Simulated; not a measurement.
# AlGa3N4: what a guessed cell relaxes into, part 2 of 3

Where does this trial cell of AlGa3N4 go when cell and atoms are let free?

DFT PBE, scalar-relativistic, plane waves, PAW. The steps go on from the part before.

## (4) A loose first relaxation

The input, input.yaml:

```yaml
crystal:
  lattice:
    - [3.41258159, 0.0, 0.0]
    - [0.0, 3.41258159, 0.0]
    - [0.0, 0.0, 9.65223834]
  atoms:
    - { symbol: Al, position: [0.5, 0.5, 0.5] }
    - { symbol: Ga, position: [0.0, 0.0, 0.25] }
    - { symbol: Ga, position: [0.0, 0.0, 0.75] }
    - { symbol: Ga, position: [0.5, 0.5, 0.0] }
    - { symbol: "N", position: [0.0, 0.0, 0.0] }
    - { symbol: "N", position: [0.5, 0.5, 0.25] }
    - { symbol: "N", position: [0.0, 0.0, 0.5] }
    - { symbol: "N", position: [0.5, 0.5, 0.75] }
basis:
  ecutwfc: 420
kpoints:
  mp_grid: { grid: [6, 6, 2] }
hamiltonian:
  xc: pbe
scf:
  occupations: { method: gaussian, width: 0.1 }
  lower_state_search: "off"
output:
  forces: true
  stress: true
  eigenvalues: true
relax:
  adjacent_minimum: "off"
  f_tol: 0.04
  max_steps: 70
  cell: { stress_tol: 0.4 }
```

Command:

```sh
dft run input.yaml --threads 1 --pin off --max-ram 2560MiB --backend cpu --events-out ev --progress --plain --runs-dir out
```

The log of the run:

```text
Warning: RAYON_NUM_THREADS=1 ignored (pool sized by the plan → 1); use --threads N
Engine: dft, x86_64-unknown-linux-gnu
Pseudopotentials: kind: paw
Pseudopotential: Al, paw, valence charge 3, recommended cutoff 420 eV (normal), Al.paw
Pseudopotential: Ga, paw, valence charge 13, recommended cutoff 420 eV (normal), Ga.paw
Pseudopotential: N, paw, valence charge 5, recommended cutoff 420 eV (normal), N.paw
Functional definition: PBE
  parameter kappa = 0.804
  parameter beta = 0.06672455060314922
  exchange = pbe_x(kappa = kappa, mu = beta*pi^2/3)
  correlation = pbe_c(beta = beta)
Crystal: 8 atoms, lattice volume = 112.407 Å³
Basis set: ecut = 420 eV, 2213 PW (Γ), exchange–correlation on 48×48×144 points (8 copies of the dense FFT grid, shifted against one another)
Bands: 39, of which v1, the nominal top of the filled ones, is band 31 counted from 1 (30 counted from 0)
Symmetry: 16 space group operations
Space group: P4/mmm (ITA 123), of the structure as read, at distance tolerance 4.8e-5 Å
k-points: 20 of 72
Non-local potential: Al, projectors of the file, l = 0: 2, l = 1: 2, l = 2: 1
Non-local potential: Ga, projectors of the file, l = 0: 2, l = 1: 2, l = 2: 3, l = 3: 1
Non-local potential: N, projectors of the file, l = 0: 2, l = 1: 2, l = 2: 1
PAW form: soft (Blöchl's): semilocal exchange-correlation on the pseudo side does not see the compensation charge
PAW one-centre angular grid: Al, 110 points (default); XC on 64 Gauss nodes
PAW one-centre angular grid: Ga, 590 points (default); XC on 64 Gauss nodes
PAW one-centre angular grid: N, 110 points (default); XC on 64 Gauss nodes
Initial density: superposition of atomic densities (neutral atoms: chi_scale 0, normalization atom), corrected by the library's trained network
Initial wavefunctions: pseudopotential atomic-orbital guess
Functional: x = pbe(κ = 0.804, μ = 0.2195149727645171), c = pbe(β = 0.06672455060314922)
SCF iter   1: F=—  HF=-13418.745108 eV  |F-HF|=—  |Δ(HF+E_count)|=         —  Δρ=1.73e-3  dr2=9.51e-3  ethr=1.77e-3  ⟨swp⟩=6.7  Hψ=2950  notcnv=0  defer=1
preconditioner: auto → Resta (q_TF=auto, 2.471 Å⁻¹)  ε∞=5.0  [insulator: Δε(μ)=0.286 eV  Ē_g=13.821 eV  σ=0.100 eV  W_gap=0.51  n_scr=26 (ndim 8)  ℏωp=27.6 eV  f_vac=0.000  D(μ)=2.35/eV (n_scr^D=8)  ε∞_Penn≈5.0]
SCF iter   2: F=—  HF=-13418.743404 eV  |F-HF|=—  |Δ(HF+E_count)|=   1.70e-3  Δρ=8.05e-4  dr2=1.68e-3  ethr=1.53e-5  ⟨swp⟩=1.4  Hψ=995  notcnv=0
SCF iter   3: F=—  HF=-13418.743510 eV  |F-HF|=—  |Δ(HF+E_count)|=   1.06e-4  Δρ=2.42e-4  dr2=8.57e-5  ethr=2.71e-6  ⟨swp⟩=2.8  Hψ=1315  notcnv=0
SCF iter   4: F=—  HF=-13418.743564 eV  |F-HF|=—  |Δ(HF+E_count)|=   5.46e-5  Δρ=1.42e-4  dr2=2.16e-5  ethr=1.38e-7  ⟨swp⟩=2.0  Hψ=1198  notcnv=0
SCF iter   5: F=—  HF=-13418.743567 eV  |F-HF|=—  |Δ(HF+E_count)|=   3.03e-6  Δρ=3.37e-5  dr2=1.47e-6  ethr=3.48e-8  ⟨swp⟩=2.6  Hψ=1307  notcnv=0
SCF iter   6: F=-13418.743567 eV  HF=-13418.743567 eV  |F-HF|=1.21e-8  |Δ(HF+E_count)|=   9.95e-8  Δρ=5.45e-6  dr2=3.93e-8  ethr=1.61e-10  ⟨swp⟩=11.6  Hψ=3569  notcnv=0
SCF 1 converged in 6 iterations: F = -13418.743567 eV  dr2 = 3.93e-8
relax step   1: F+E_penalty+E_count = -13418.74356745 eV  Δ(F+E_penalty+E_count) = +0.000e0 eV  max|allowed force component| = 4.143e-1 eV/Å  Δτ_max = 0.0000 Å  P = -33.918 GPa  Ω = 112.407 Å³  (6 SCF iters, dr2 threshold 1.00e-7 eV, accepted)
Crystal: 8 atoms, lattice volume = 96.775 Å³
Basis set: ecut = 420 eV, 1887 PW (Γ), exchange–correlation on 48×48×144 points (8 copies of the dense FFT grid, shifted against one another)
Initial density: handed on by an earlier stage of this run
Initial wavefunctions: those handed on with the density
iter 1 solved again at ethr=7.94e-4 eV; its pass at ethr=3.10e-3 eV (dr2=4.92e-1 eV) is discarded
SCF iter   1: F=—  HF=-13422.109522 eV  |F-HF|=—  |Δ(HF+E_count)|=         —  Δρ=2.18e-2  dr2=4.93e-1  ethr=7.94e-4  ⟨swp⟩=1.1  Hψ=3623  notcnv=0
preconditioner: auto → Resta (q_TF=auto, 2.533 Å⁻¹)  ε∞=5.0  [insulator: Δε(μ)=0.455 eV  Ē_g=14.824 eV  σ=0.100 eV  W_gap=0.74  n_scr=26 (ndim 8)  ℏωp=29.7 eV  f_vac=0.000  D(μ)=1.12/eV (n_scr^D=4)  ε∞_Penn≈5.0]
SCF iter   2: F=—  HF=-13422.005480 eV  |F-HF|=—  |Δ(HF+E_count)|=   1.04e-1  Δρ=9.11e-3  dr2=9.12e-2  ethr=7.94e-4  ⟨swp⟩=2.1  Hψ=1114  notcnv=0
SCF iter   3: F=—  HF=-13421.984933 eV  |F-HF|=—  |Δ(HF+E_count)|=   2.05e-2  Δρ=2.31e-3  dr2=2.97e-3  ethr=1.47e-4  ⟨swp⟩=2.0  Hψ=1054  notcnv=0
SCF iter   4: F=—  HF=-13421.984768 eV  |F-HF|=—  |Δ(HF+E_count)|=   1.65e-4  Δρ=7.96e-4  dr2=5.16e-4  ethr=4.78e-6  ⟨swp⟩=2.0  Hψ=1183  notcnv=0
SCF iter   5: F=—  HF=-13421.984492 eV  |F-HF|=—  |Δ(HF+E_count)|=   2.76e-4  Δρ=1.91e-4  dr2=1.82e-5  ethr=8.32e-7  ⟨swp⟩=2.0  Hψ=1375  notcnv=0
SCF iter   6: F=-13421.984503 eV  HF=-13421.984503 eV  |F-HF|=3.20e-7  |Δ(HF+E_count)|=   1.04e-5  Δρ=2.17e-5  dr2=3.01e-7  ethr=1.29e-9  ⟨swp⟩=5.0  Hψ=3690  notcnv=0
SCF 2 converged in 6 iterations: F = -13421.984503 eV  dr2 = 3.01e-7
relax step   2: F+E_penalty+E_count = -13421.98450307 eV  Δ(F+E_penalty+E_count) = -3.241e0 eV  max|allowed force component| = 2.853e-1 eV/Å  Δτ_max = 0.0193 Å  P = -30.500 GPa  Ω = 96.775 Å³  energy of the carried Pulay correction = +3.549e-2 eV  (6 SCF iters, dr2 threshold 8.00e-7 eV, accepted)
Crystal: 8 atoms, lattice volume = 82.737 Å³
Basis set: ecut = 420 eV, 1645 PW (Γ), exchange–correlation on 48×48×144 points (8 copies of the dense FFT grid, shifted against one another)
iter 1 solved again at ethr=9.47e-4 eV; its pass at ethr=3.10e-3 eV (dr2=5.87e-1 eV) is discarded
SCF iter   1: F=—  HF=-13424.357772 eV  |F-HF|=—  |Δ(HF+E_count)|=         —  Δρ=2.66e-2  dr2=5.87e-1  ethr=9.47e-4  ⟨swp⟩=1.1  Hψ=3758  notcnv=0
preconditioner: auto → Resta (q_TF=auto, 2.600 Å⁻¹)  ε∞=5.0  [insulator: Δε(μ)=0.513 eV  Ē_g=15.979 eV  σ=0.100 eV  W_gap=1.00  n_scr=26 (ndim 8)  ℏωp=32.1 eV  f_vac=0.000  D(μ)=0.00/eV (n_scr^D=0)  ε∞_Penn≈5.0]
SCF iter   2: F=—  HF=-13424.220176 eV  |F-HF|=—  |Δ(HF+E_count)|=   1.38e-1  Δρ=1.09e-2  dr2=1.06e-1  ethr=9.47e-4  ⟨swp⟩=2.0  Hψ=1106  notcnv=0
SCF iter   3: F=—  HF=-13424.195150 eV  |F-HF|=—  |Δ(HF+E_count)|=   2.50e-2  Δρ=2.60e-3  dr2=2.81e-3  ethr=1.72e-4  ⟨swp⟩=2.0  Hψ=1153  notcnv=0
SCF iter   4: F=—  HF=-13424.195067 eV  |F-HF|=—  |Δ(HF+E_count)|=   8.33e-5  Δρ=9.46e-4  dr2=5.45e-4  ethr=4.52e-6  ⟨swp⟩=2.0  Hψ=1186  notcnv=0  defer=1
SCF iter   5: F=—  HF=-13424.194891 eV  |F-HF|=—  |Δ(HF+E_count)|=   1.76e-4  Δρ=2.00e-4  dr2=2.13e-5  ethr=8.79e-7  ⟨swp⟩=2.0  Hψ=1345  notcnv=0  defer=1
SCF iter   6: F=—  HF=-13424.194906 eV  |F-HF|=—  |Δ(HF+E_count)|=   1.57e-5  Δρ=5.54e-5  dr2=1.59e-6  ethr=3.43e-8  ⟨swp⟩=2.0  Hψ=1382  notcnv=0  defer=1
SCF iter   7: F=-13424.194907 eV  HF=-13424.194907 eV  |F-HF|=1.19e-8  |Δ(HF+E_count)|=   3.31e-7  Δρ=1.01e-5  dr2=7.78e-8  ethr=1.29e-9  ⟨swp⟩=6.4  Hψ=3065  notcnv=0
SCF 3 converged in 7 iterations: F = -13424.194907 eV  dr2 = 7.78e-8
relax step   3: F+E_penalty+E_count = -13424.19490677 eV  Δ(F+E_penalty+E_count) = -2.210e0 eV  max|allowed force component| = 2.385e-1 eV/Å  Δτ_max = 0.0134 Å  P = -16.440 GPa  Ω = 82.737 Å³  energy of the carried Pulay correction = +7.223e-2 eV  (7 SCF iters, dr2 threshold 8.00e-7 eV, accepted)
[... 12 lines left out ...]
relax step   4: F+E_penalty+E_count = -13424.59842121 eV  Δ(F+E_penalty+E_count) = -4.035e-1 eV  max|allowed force component| = 3.894e-1 eV/Å  Δτ_max = 0.0366 Å  P = +6.040 GPa  Ω = 73.494 Å³  energy of the carried Pulay correction = +9.945e-2 eV  (7 SCF iters, dr2 threshold 8.00e-7 eV, accepted)
[... 11 lines left out ...]
relax step   5: F+E_penalty+E_count = -13424.63665550 eV  Δ(F+E_penalty+E_count) = -3.823e-2 eV  max|allowed force component| = 8.133e-2 eV/Å  Δτ_max = 0.0230 Å  P = +0.058 GPa  Ω = 75.402 Å³  energy of the carried Pulay correction = +9.362e-2 eV  (6 SCF iters, dr2 threshold 8.00e-7 eV, accepted)
[... 8 lines left out ...]
relax step   6: F+E_penalty+E_count = -13424.63707609 eV  Δ(F+E_penalty+E_count) = -4.206e-4 eV  max|allowed force component| = 9.465e-3 eV/Å  Δτ_max = 0.0043 Å  P = -0.015 GPa  Ω = 75.428 Å³  energy of the carried Pulay correction = +9.354e-2 eV  (4 SCF iters, dr2 threshold 4.13e-7 eV, accepted)
[... 11 lines left out ...]
relax step   7: F+E_penalty+E_count = -13424.60855515 eV  Δ(F+E_penalty+E_count) = +2.852e-2 eV  max|allowed force component| = 7.687e-3 eV/Å  Δτ_max = 0.0000 Å  P = -0.475 GPa  Ω = 75.428 Å³  stress off target by 4.99e-1 GPa  SCF on the basis re-selected at this cell (its energy is not comparable with the rows above)  (6 SCF iters)
[... 9 lines left out ...]
relax step   8: F+E_penalty+E_count = -13424.60942193 eV  Δ(F+E_penalty+E_count) = -8.668e-4 eV  max|allowed force component| = 9.086e-4 eV/Å  Δτ_max = 0.0008 Å  P = +0.013 GPa  Ω = 75.263 Å³  energy of the carried Pulay correction = +6.187e-4 eV  (4 SCF iters, dr2 threshold 6.22e-7 eV, accepted)
iter 1 solved again at ethr=1.54e-8 eV; its pass at ethr=3.10e-3 eV (dr2=9.58e-6 eV) is discarded
SCF iter   1: F=—  HF=-13424.609253 eV  |F-HF|=—  |Δ(HF+E_count)|=         —  Δρ=1.64e-5  dr2=2.24e-7  ethr=1.54e-8  ⟨swp⟩=3.0  Hψ=5175  notcnv=0
preconditioner: auto → Resta (q_TF=auto, 2.642 Å⁻¹)  ε∞=5.1  [insulator: Δε(μ)=0.711 eV  Ē_g=16.699 eV  σ=0.100 eV  W_gap=1.00  n_scr=26 (ndim 8)  ℏωp=33.7 eV  f_vac=0.000  D(μ)=0.00/eV (n_scr^D=0)  ε∞_Penn≈5.1]
SCF iter   2: F=—  HF=-13424.609063 eV  |F-HF|=—  |Δ(HF+E_count)|=   1.89e-4  Δρ=8.75e-6  dr2=4.29e-8  ethr=3.61e-10  ⟨swp⟩=2.0  Hψ=1397  notcnv=0
SCF iter   3: F=—  HF=-13424.609063 eV  |F-HF|=—  |Δ(HF+E_count)|=   4.71e-9  Δρ=5.24e-6  dr2=1.30e-8  ethr=6.91e-11  ⟨swp⟩=1.2  Hψ=834  notcnv=0
SCF iter   4: F=-13424.609063 eV  HF=-13424.609063 eV  |F-HF|=1.47e-9  |Δ(HF+E_count)|=   6.14e-9  Δρ=9.96e-7  dr2=1.16e-9  ethr=8.26e-12  ⟨swp⟩=5.5  Hψ=2964  notcnv=0
SCF 9 converged in 4 iterations: F = -13424.609063 eV  dr2 = 1.16e-9
relax step   9: F+E_penalty+E_count = -13424.60906333 eV  Δ(F+E_penalty+E_count) = +3.586e-4 eV  max|allowed force component| = 1.008e-3 eV/Å  Δτ_max = 0.0000 Å  P = +0.004 GPa  Ω = 75.263 Å³  stress off target by 9.69e-3 GPa  SCF on the basis re-selected at this cell (its energy is not comparable with the rows above)  (4 SCF iters)
basis re-selected at this cell: Δ(F+E_penalty+E_count) = +3.586e-4 eV, ΔP = -0.009 GPa vs the last step (what re-selecting the basis moved, of the pressure what is left beyond the Pulay correction that the steps carried, after the strain that the cell walked since its last selection, with what the two solves' SCF thresholds leave and, on support functions, any second-order correction that the steps lacked; it is no measure of the basis error at this ecutwfc). This SCF's stress stands 9.69e-3 GPa from its target on what of the cell is left free (relax.cell.stress_tol is 4.00e-1 GPa) and its largest allowed force component is 1.01e-3 eV/Å (relax.f_tol is 4.00e-2 eV/Å): within both
SCF converged after 4 iterations
Free energy (F): -13424.609063 eV
Harris-Foulkes:  -13424.609063 eV  (|F-HF|=1.47e-9)
Internal energy: -13424.609063 eV  (E = F + TS)
E sigma→0 (E₀):  -13424.609063 eV
Entropy (-TS):   -0.000000 eV (-0.000 meV/atom)
Fermi energy:    12.634230 eV
--- Per-component energies (eV) ---
  E_band       = 146.330821
  E_kinetic    = 902.286314
  E_local      = -6137.739382  (includes V_loc(G=0)·N_el)
  E_nonlocal   = 1485.458941
  E_hartree    = 2880.352804
  E_xc         = -487.207989
  E_vxc        = -509.982078  (∫ρ·V_xc dr)
  E_paw        = -6966.555514  (= ΣΔE_a)
  E_vpaw       = -1354.400244  (= ΣTr[D̂ρ^β])
  E_aug_tail   = -0.000208  (compensation charges beyond the density's cutoff)
  E_ewald      = -5101.204030
  E_smearing   = -0.000000  (= −TS)
  E_closure    = -0.000000  (closes the sum)
  Σ components = -13424.609063   (vs F -13424.609063, Δ=0.00e0)
--- Forces (eV/Å), atoms counted from 1 ---
  atom   1  Al    -0.00000000     0.00000000     0.00000000
  atom   2  Ga     0.00000000     0.00000000    -0.00100817
  atom   3  Ga     0.00000000     0.00000000     0.00100817
  atom   4  Ga     0.00000000     0.00000000     0.00000000
  atom   5  N      0.00000000    -0.00000000     0.00000000
  atom   6  N     -0.00000000     0.00000000     0.00008916
  atom   7  N      0.00000000     0.00000000     0.00000000
  atom   8  N     -0.00000000     0.00000000    -0.00008916
  max |Σ_I F_I| component: 6.06e-28 eV/Å
--- Stress (GPa, compression-positive) ---
        0.000700       0.000000       0.000000
        0.000000       0.000700       0.000000
        0.000000       0.000000       0.009687
  P = ⅓ Tr σ = 0.0037 GPa (0.037 kbar)
--- Band table (eV; the first three rows and the last of 20) ---
  k-point 0: bands = ["-4.8184", "-3.6793", "-3.6118", "-2.9126", "-1.9332", "-1.7786", "-1.7566", "-1.7388", "-1.7388", "-1.6778", "-1.5883", "-1.5648", "-1.5648", "-1.5360", "-1.5273", "-1.5036", "-1.5036", "-1.4786", "0.9054", "5.3044", "8.4933", "8.6380", "9.3881", "9.3881", "10.4907", "10.4907", "10.6298", "10.6298", "11.9099", "11.9412", "11.9412", "13.3563", "14.8669", "17.0683", "18.0127", "18.8959", "21.2230", "21.4943", "21.5327"]
  k-point 1: bands = ["-4.5055", "-4.3695", "-3.4274", "-2.8299", "-1.9331", "-1.7795", "-1.7558", "-1.7403", "-1.7403", "-1.7163", "-1.6778", "-1.5564", "-1.5564", "-1.5362", "-1.5272", "-1.5107", "-1.5107", "-0.3730", "-0.2234", "6.3947", "6.8397", "9.6763", "9.6763", "9.7660", "9.7660", "10.3998", "10.5831", "11.3115", "11.3115", "11.6956", "11.6956", "14.0553", "14.9589", "16.3117", "17.4246", "18.9528", "20.6558", "22.7875", "23.5737"]
  k-point 2: bands = ["-4.4644", "-3.3692", "-3.3588", "-2.7673", "-1.9006", "-1.8021", "-1.7481", "-1.7417", "-1.7317", "-1.7298", "-1.6824", "-1.5909", "-1.5851", "-1.5649", "-1.5435", "-1.5033", "-1.4903", "-1.4407", "0.7894", "5.7279", "7.1584", "7.3271", "7.8182", "9.7710", "10.2642", "10.7460", "10.8491", "10.8859", "11.0372", "11.5332", "12.0657", "14.8397", "16.2595", "17.7469", "18.5487", "20.2119", "20.6214", "20.6309", "21.9188"]
  k-point 19: bands = ["-3.3408", "-3.2288", "-3.0992", "-2.1338", "-1.8942", "-1.8942", "-1.6728", "-1.6623", "-1.6623", "-1.5894", "-1.5639", "-1.5639", "-1.5388", "-1.4053", "-1.4053", "-0.2114", "1.1031", "1.1562", "1.2440", "5.7090", "5.7090", "5.8183", "5.8183", "8.3069", "8.3069", "8.3166", "8.4051", "8.4634", "8.8274", "8.8274", "8.8455", "14.7484", "15.0616", "15.0662", "17.2486", "20.2214", "20.2214", "20.8925", "20.8925"]
--- Relaxed structure (7 steps of the walk, 7 accepted, 2 SCFs on fresh bases) ---
  F+E_penalty+E_count = -13424.60906333 eV   max|allowed force component| = 1.008e-3 eV/Å   (the final SCF, on the basis selected at the relaxed cell)
  cell:  # Å, volume = 75.2631 Å³
    - [2.9842363128596574, 2.1278720679857166e-35, 0.0]
    - [2.1278720679857166e-35, 2.9842363128596574, 0.0]
    - [0.0, 0.0, 8.451150970774414]
  atoms:
    - { symbol: Al, position: [0.5, 0.5, 0.49999999999999994] }
    - { symbol: Ga, position: [1.698075094980878e-38, -1.0010838911773165e-38, 0.25334268153170286] }
    - { symbol: Ga, position: [-5.4090823152322746e-39, -3.121659445606686e-39, 0.7466573184682969] }
    - { symbol: Ga, position: [0.5, 0.5, -2.2465300468026036e-20] }
    - { symbol: N, position: [-5.4090823152322746e-39, -3.121659445606686e-39, -2.2465300468026036e-20] }
    - { symbol: N, position: [0.5, 0.5, 0.25629080706029245] }
    - { symbol: N, position: [5.142664828064118e-38, 3.767520020559793e-39, 0.49999999999999994] }
    - { symbol: N, position: [0.5, 0.5, 0.7437091929397073] }
```

Wall time 62 s (1 thread of Intel Xeon Platinum 8259CL at 2.50GHz (Skylake/Cascade Lake), shared host); peak memory 0.48 GiB.

The steps of the relaxation:

```csv
step,energy from step 1 (eV/cell),largest force component (eV/Å),pressure (GPa),volume (Å³)
1,0.0000,0.4143,-33.92,112.41
2,-3.2409,0.2853,-30.50,96.78
3,-5.4513,0.2385,-16.44,82.74
4,-5.8549,0.3894,6.04,73.49
5,-5.8931,0.0813,0.06,75.40
6,-5.8935,0.0095,-0.02,75.43
7,-5.8650,0.0077,-0.48,75.43
8,-5.8659,0.0009,0.01,75.26
9,-5.8655,0.0010,0.00,75.26
```

Step 1 is the start. Steps 7, 9 each repeat the geometry before them on a plane-wave basis chosen anew, so the energy can jump there without any move.

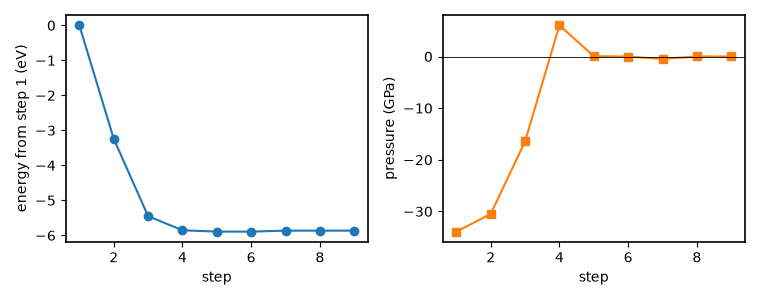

Energy and pressure along the relaxation.

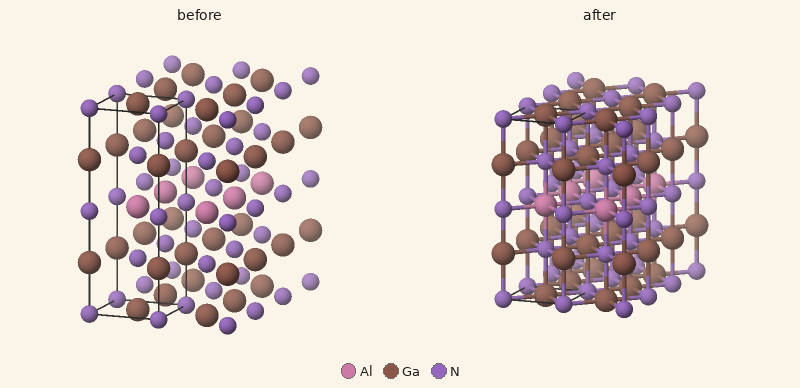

The structure before (left) and after (right) the relaxation, drawn at the same scale.

|  | before | after | change |
| --- | --- | --- | --- |
| a (Å) | 3.413 | 2.984 | -12.6 % |
| b (Å) | 3.413 | 2.984 | -12.6 % |
| c (Å) | 9.652 | 8.451 | -12.4 % |
| volume (Å³/atom) | 14.05 | 9.41 | -33.0 % |
| shortest distance (Å) | 2.413 | 2.060 | -14.6 % |
| space group (0.01 Å) | P4/mmm | P4/mmm | same |

The run keeps the 16 symmetry operations of the start, so it could not have lowered the symmetry.

[end of part 2 of 3]
